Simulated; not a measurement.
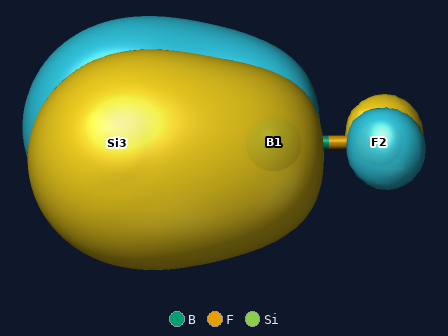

BFSi (triplet). The HOMO (α) at ±0.1 Å⁻³ᐟ² (yellow and cyan are the two phases), seen from one side.

Geometry: PBE0-D3(BJ)/def2-SVP.

The calculation used isolated molecule in a Gaussian basis; Kohn-Sham density functional theory, functional PBE0.

```xyz
3

B     0.0000    0.0000   -0.2068
F     0.0000    0.0000   -1.4905
Si    0.0000    0.0000    1.6973
```

Q: Where does this orbital lie, and at what energy?

A: Its weight (Hirshfeld) is mainly on Si3 (about 65 %) and B1 (about 30 %); π-bonding across Si3–B1. It is one of a degenerate set, so its orientation is arbitrary. Its energy is −6.37 eV.

Cost: the run behind this (3 atoms in its input) took 7.5 s on one thread of Intel Xeon at 2.5 GHz (Skylake/Cascade Lake). The host was shared with other jobs. The program was a development build.
